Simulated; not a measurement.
# Simulated STM of 1T-HgF2, 2 layers, AA, part 3 of 3

Aim: Tersoff-Hamann images and vacuum spectra of 1T-HgF2, 2 layers, AA.

Plane-wave DFT, LDA, built-in PAW (the session's first sound run).

So far. Step 2 (Relaxation): The lattice constant a goes from 2.568 to 3.599 Å.

### 3. Images and spectra (continued)

Level of this step: plane-wave DFT, LDA, built-in PAW; Tersoff-Hamann images.

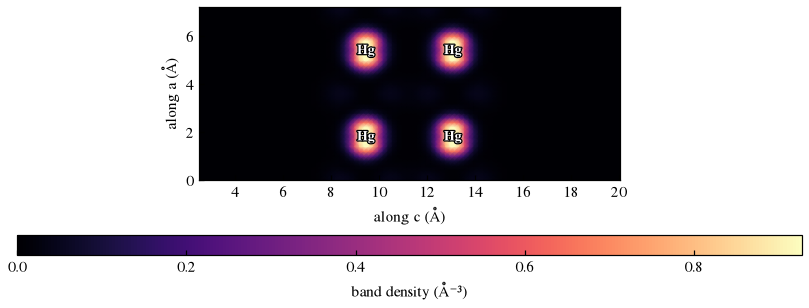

Band density in the ca plane at fractional y = 0.000, with atoms of Hg within 0.2 Å of it. The map starts off the cell's origin, so that atoms lie inside it. The far vacuum is left out of the map.

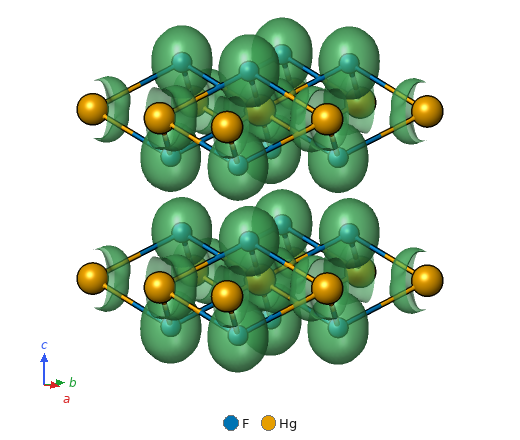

Surface of band density = 0.35 Å⁻³, which holds about 70 % of the integral of its size. 2×2×1 cells are drawn.

Over the biases and setpoints the corrugation runs from 0.013 to 0.42 Å.

### 4. Varying the input

A run with a changed input: it repeats the earlier run that gave the images with kpoints.mp_grid.grid from [30, 30, 1] to [7, 7, 1]; its output block differs too.

File input.yaml:

```yaml
crystal:
  lattice:
    - [3.5990337894, 0.0, 0.0]
    - [-1.7995168947, 3.1168546907, 0.0]
    - [0.0, 0.0, 22.5378002602]
  atoms:
    - { symbol: F, position: [0.6666666667, 0.3333333333, 0.3771441712] }
    - { symbol: Hg, position: [0.0, 0.0, 0.419591992] }
    - { symbol: F, position: [0.3333333333, 0.6666666667, 0.4612049286] }
    - { symbol: F, position: [0.6666666667, 0.3333333333, 0.5387950714] }
    - { symbol: Hg, position: [0.0, 0.0, 0.580408008] }
    - { symbol: F, position: [0.3333333333, 0.6666666667, 0.6228558288] }
kpoints:
  mp_grid: { grid: [7, 7, 1] }
hamiltonian:
  xc: lda
scf:
  occupations: { method: fermi_dirac, width: 0.05 }
  convergence: { dr2_threshold: 1.0e-09 }
  n_extra_bands: 13
efield:
  axis: 3
  dipole_correction: true
  ramp_position: 0.97
  ramp_width: 0.06
output:
  band_densities: [{ e_range: [-2.0, 0] }, { e_range: [0, 2.0] }]
  write_potential: true
  write_density: true
  volumetric_format: npy
basis:
  ecutwfc: "600 eV"
```

Launch:

```console
$ dft run input.yaml --threads 2 --pin off --max-ram 3072MiB --backend cpu --events-out ev --progress --plain --runs-dir out
```

Numbers of over 12 decimals in the logs are rounded to 6 here.

Log:

```text
[...]
Crystal: 6 atoms, lattice volume = 252.822 Å³
Basis set: ecut = 600 eV, 8389 PW (Γ)
Bands: 47, of which v1, the nominal top of the filled ones, is band 34 counted from 1 (33 counted from 0)
Symmetry: 6 space group operations
k-points: 8 of 49 (time reversal used)
[...]
SCF iter   1: F=—  HF=-30216.534751 eV  |F-HF|=—  |Δ(HF+E_count)|=         —  Δρ=1.20e-2  dr2=2.77e-1  ethr=1.77e-3  p=0.000 e·Å  D=1.27e-14 V/Å  ΔV_dip=-0.00 eV  dr2_dipole=4.86e-8  V_vac-E_F(+/−)=7.20/7.20 eV  ⟨swp⟩=8.0  Hψ=1884  notcnv=0  defer=14
[...]
SCF iter  10: F=-30216.457765 eV  HF=-30216.457765 eV  |F-HF|=8.08e-10  |Δ(HF+E_count)|=  8.95e-10  Δρ=6.27e-7  dr2=8.17e-10  ethr=1.47e-12  p=0.000 e·Å  D=7.55e-7 V/Å  ΔV_dip=-0.00 eV  dr2_dipole=2.81e-11  V_vac-E_F(+/−)=7.43/7.43 eV  ⟨swp⟩=1.2  Hψ=937  notcnv=0
SCF 1 converged in 10 iterations: F = -30216.457765 eV  dr2 = 8.17e-10
[...]
SCF converged after 10 iterations
Free energy (F): -30216.457765 eV
[...]
Internal energy: -30216.457764 eV  (E = F + TS)
E sigma→0 (E₀):  -30216.457765 eV
Entropy (-TS):   -0.000001 eV (-0.000 meV/atom)
Fermi energy:    -2.352452 eV
Dipole field:    D = -0.000006 V/Å  (p = -0.000008 e·Å, saw-weighted, corrected)
Work function:   Φ+ = 7.4294 eV   Φ− = 7.4293 eV
[...]
--- Band table (eV; the first three rows and the last of 8) ---
  k-point 0: bands = [... 30 lower, -3.1157, -3.1157, -2.9535, -2.9535, -1.8151, -0.5683, 2.9719, 4.3542, ... 9 higher]
  k-point 1: bands = [... 30 lower, -3.3818, -3.3397, -3.2141, -3.0338, -1.1893, -0.1940, 3.3354, 4.6582, ... 9 higher]
  k-point 2: bands = [... 30 lower, -4.0774, -3.6847, -3.3357, -3.1486, 0.1347, 0.7277, 4.1408, 5.4247, ... 9 higher]
  k-point 7: bands = [... 30 lower, -4.0376, -3.9680, -3.7658, -3.5214, 1.6192, 2.0221, 5.4402, 6.1638, ... 9 higher]
--- Band densities, each state counted as filled ---
  window                                       electrons  max residual (eV)  cut levels
  e_range: [-2, 0]                              8.000000             4.3e-6           0
  e_range: [0, 2]                               0.326531             8.5e-5           0
```

The job ended after 20 s (2 threads of Arm Neoverse N1, shared host; peak memory 0.59 GiB; 37 s of CPU time).

```
                                  quantity  this run  earlier run  difference
              decay constant at -2 V (Å⁻¹)     1.677        1.677      6.3e-5
corrugation at -2 V, setpoint from 3 Å (Å)    0.3621       0.3618      3.1e-4
              decay constant at +2 V (Å⁻¹)     1.271        1.256       0.014
corrugation at +2 V, setpoint from 3 Å (Å)   0.08212      0.08554     -0.0034
```

What moves beyond 0.01 in its unit (for the dipole 0.5 % and 5e-5 e·Å, for corrugations under 0.1 Å a tenth of their size): decay constant at +2 V (+0.0145 Å⁻¹).

The change shows in the results, which are not taken further.

### 5. What came out

```yaml
filled_states_sample_bias_minus_0p8_v_setpoint_the_mean_density_at_3_a: corrugation 0.24 Å, highest 0.9 Å off the nearest upper atom (F)
filled_states_sample_bias_minus_0p8_v_setpoint_the_mean_density_at_5_a: corrugation 0.039 Å, highest over F
filled_states_sample_bias_minus_2_v_setpoint_the_mean_density_at_3_a: corrugation 0.36 Å, highest over F
filled_states_sample_bias_minus_2_v_setpoint_the_mean_density_at_5_a: corrugation 0.13 Å, highest over F
filled_states_sample_bias_minus_3_v_setpoint_the_mean_density_at_3_a: corrugation 0.42 Å, highest over F
filled_states_sample_bias_minus_3_v_setpoint_the_mean_density_at_5_a: corrugation 0.14 Å, highest over F
empty_states_sample_bias_plus_0p8_v_setpoint_the_mean_density_at_3_a: corrugation 0.091 Å, highest over F
empty_states_sample_bias_plus_0p8_v_setpoint_the_mean_density_at_5_a: corrugation 0.013 Å, highest over F
empty_states_sample_bias_plus_2_v_setpoint_the_mean_density_at_3_a: corrugation 0.086 Å, highest over F
empty_states_sample_bias_plus_2_v_setpoint_the_mean_density_at_5_a: corrugation 0.015 Å, highest over F
empty_states_sample_bias_plus_3_v_setpoint_the_mean_density_at_3_a: corrugation 0.094 Å, highest over F
empty_states_sample_bias_plus_3_v_setpoint_the_mean_density_at_5_a: corrugation 0.020 Å, highest over F
```

In words: The bright spots lie over a point to the side of F or, by bias and height, over F in the filled states and over F in the empty states, with corrugations from 0.013 to 0.42 Å. Between 3 and 5 Å the density falls as exp(−2κz) with κ from 1.22 to 1.69 Å⁻¹, so the current drops by a factor of 12 to 29 per ångström. Biases count from the Fermi level of the run, which lies in the gap, so windows that don't reach a band edge give no image. The Tersoff-Hamann model takes an s-wave tip and leaves out forces between tip and sample. Spin-orbit coupling is left out, which matters for the bands of elements this heavy.

[Logs are printed without paths, hosts, clocks, repeated set-up lines and the standing remarks that a program may print on its own settings, such as how far it seeks lower states.]

[Hosts, paths, dates, database ids (printed as entryN), source tags and the programs' standing remarks are cut or masked in the printed files.]
